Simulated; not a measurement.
# Where B sits on Nb(110)

B atoms on one face of a Nb(110) slab of four planes, one for every four atoms of the outermost plane. The atoms were relaxed with PBE. Deeper planes are drawn paler.

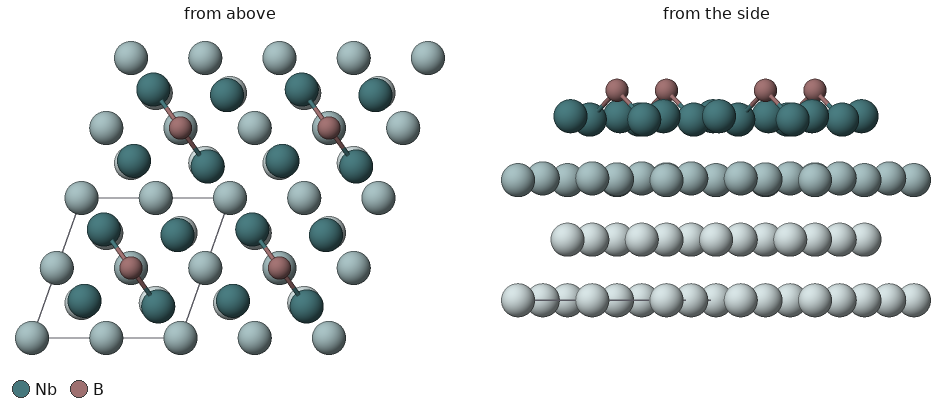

Each B sits on a bridge between two atoms, 1.06 Å above the outermost plane of Nb, with B–Nb distances of 2.14 Å. Whether another site would be lower in energy isn't told by this run.

Run time: 6.9 min on 4 threads of AMD EPYC 7R43 (Zen 3), shared host (relaxation of atoms and DOS, PBE, Nb16B, 17 atoms, k-mesh 6×6×1, cutoff 420 eV).
